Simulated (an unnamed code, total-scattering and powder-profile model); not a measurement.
**Cell from a noisy scan: HAuS2**

Simulated profile: kinematic lines, pseudo-Voigt shape with a Gaussian part from the instrument and a Lorentzian part 0.9λ/(D cos θ) + 4ε tan θ from the sample; no absorption or asymmetry.

Set-up: Mo Kα1+Kα2 X-rays, λ = 0.709319 Å (Kα1); 2° to 18° in steps of 0.02°; instrument width H² = U tan²θ + V tan θ + W with U = 0.0188, V = -0.0015, W = 0.00454 deg²; strongest peak 3000 counts, Poisson noise, background 5 % of it at low angle. The phase is pure HAuS2. A made-up structure: cell and coordinates come from a PBE relaxation of a made-up starting structure. Peaks picked from the smoothed scan:

| 2θ (°) | height | FWHM (°) |
| --- | --- | --- |
| 4.246 | 8.1 | 0.082 |
| 8.493 | 55.9 | 0.068 |
| 8.641 | 100.0 | 0.099 |
| 11.345 | 9.3 | 0.107 |
| 12.271 | 17.0 | 0.132 |
| 12.734 | 2.1 | 0.130 |
| 13.762 | 24.5 | 0.134 |
| 14.400 | 4.1 | 0.094 |
| 14.806 | 15.6 | 0.144 |
| 15.066 | 5.8 | 0.071 |
| 16.186 | 30.9 | 0.090 |
| 17.201 | 16.1 | 0.049 |
| 17.308 | 17.6 | 0.190 |

Picked widths are read at half the prominence, so those of peaks with close neighbours or at the end of the range are artefacts. Each line has a Kα2 partner, which isn't picked apart here.

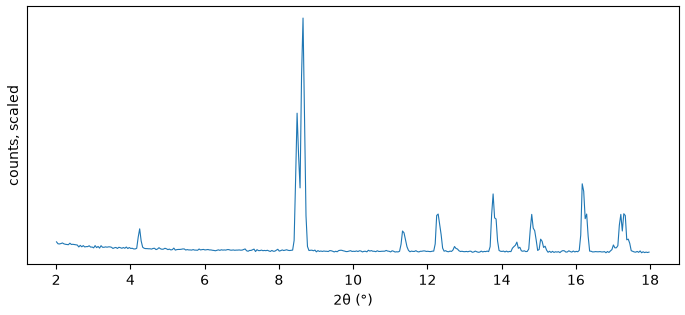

**Task.** Index the well-separated peaks and refine the cell.

On orthorhombic axes (1/d² = h²/a² + k²/b² + l²/c²) the peaks free of neighbours at other d are 4.246° = 010, 11.345° = 021, 12.271° = 110, 12.734° = 030, 13.762° = 101, 14.806° = 031, 15.066° = 002, 16.186° = 121. Least squares on the picked positions gives a = 3.5366 Å, b = 9.5920 Å, c = 5.4102 Å, r.m.s. 0.0032° in 2θ. The other picked peaks are weak, overlap or lie at the end of the range, and are left out of the fit. Where Kα1 and Kα2 aren't resolved the maximum lies above the Kα1 position, which biases the cell low.

The simulation used a = 3.5366 Å, b = 9.5921 Å, c = 5.4113 Å in Pmn2_1, with microstrain 0.0002; 16 lines above 0.2 % of the strongest lie in the range and 13 maxima were picked. The fitted edges miss the true ones by up to 0.0011 Å.

In the true structure no condition holds for general hkl: the lattice is primitive. Further conditions: h0l: h+l=2n (conditions on zones mark glide planes, those on rows screw axes). Absences alone leave P2_1nm, Pmn2_1 and Pmnm; intensities must choose among them.

The run (unnamed code, cell relaxation, PBE, HAuS2, 8 atoms, k-mesh 7×3×5, cutoff 420 eV) took 30 s on 4 threads of Intel Xeon Platinum 8559C (Emerald Rapids), shared host.

[A formula made up here can match a known compound.]
